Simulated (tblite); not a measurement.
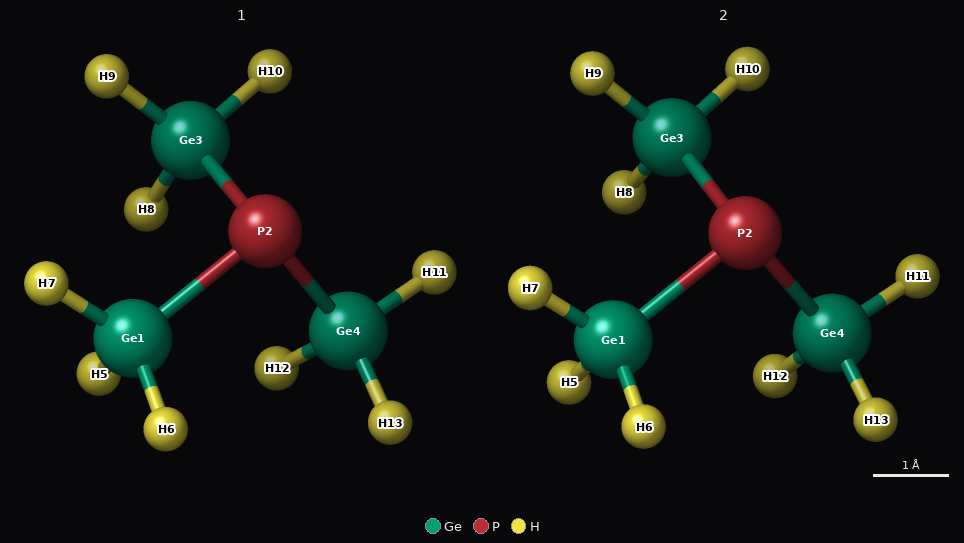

Two geometries of Ge3PH9, drawn at one scale. One is the start of a relaxation, the other its converged end. A ball-and-stick model, seen at a tilt.

The calculation used GFN2-xTB geometry optimisation, gas phase in tblite 0.8.0. 

### Which geometry has the lower energy?

Structure 2 is the relaxed one. Over 30 geometry steps the energy falls by 20.2 kJ/mol. The largest move after the best rigid fit is that of H5, 0.26 Å. Largest moves by element: H 0.26 Å, P 0.05 Å, Ge 0.05 Å. Some distances before and after: Ge3–H10 1.563 → 1.502 Å, Ge1–H5 1.561 → 1.507 Å, Ge1–H6 1.545 → 1.503 Å, Ge3–H8 1.548 → 1.507 Å. Among the angles between lasting bonds that change: P2–Ge1–H5 109.6° → 116.7°, P2–Ge3–H8 110.6° → 116.7°, H6–Ge1–H7 110.4° → 106.9°.

The GFN2-xTB geometry optimisation behind this (13 atoms in its input) needed 0.33 s of wall time on one thread of Intel Xeon Platinum 8259CL, with a peak memory of 0.18 GiB. The host was shared with other jobs.
